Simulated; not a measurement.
System: Ca₂CeP₂, space group P4/nmm (No. 129), 10 atoms in the cell.

```cif
data_structure
_symmetry_space_group_name_H-M 'P4/nmm:1'
_symmetry_Int_Tables_number 129
_cell_length_a 4.5137
_cell_length_b 4.5137
_cell_length_c 10.7413
_cell_angle_alpha 90.000
_cell_angle_beta 90.000
_cell_angle_gamma 90.000
_cell_volume 218.84
loop_
_atom_site_label
_atom_site_type_symbol
_atom_site_symmetry_multiplicity
_atom_site_Wyckoff_symbol
_atom_site_fract_x
_atom_site_fract_y
_atom_site_fract_z
_atom_site_occupancy
Ca1 Ca 2 a 0.00000 0.00000 0.00000 1
P1 P 2 c 0.00000 0.50000 0.86000 1
Ce1 Ce 2 c 0.00000 0.50000 0.26000 1
P2 P 2 b 0.00000 0.00000 0.50000 1
Ca2 Ca 2 c 0.00000 0.50000 0.63000 1
```

Level of theory: DFT with PBE, PAW plane waves, Ueff = 6.72 eV on Ce f, spin-polarised, 5×5×3 k mesh, Fermi-Dirac smearing of 0.1 eV.

What Bader charges does it give?

The Bader charges are Ca +1.14 e, Ce +1.05 e and P from −1.96 to −1.37 e. Summed over the cell, Ca gives up most (4.6 e) and P takes most (6.7 e). The charges of the P atoms differ by up to 0.59 e, so they sit on unlike sites. The largest moments sit on Ce, up to 1.5 μB, all parallel; the cell's net moment is 3.9 μB.

The run may have settled in a state above the lowest, so this need not be the ground state. The structure was built from a prototype or by substitution, so it need not be a known phase. The cell is at 12 GPa in this functional.

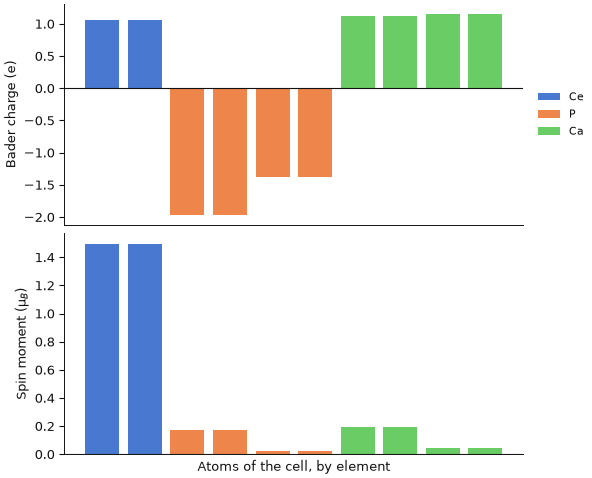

Bader charges of the atoms (positive: electrons lost), with their spin moments below.

Cost: the run behind this (10 atoms in its input) needed 5.1 min of wall time on 2 threads (processor not recorded). The program was a development build.
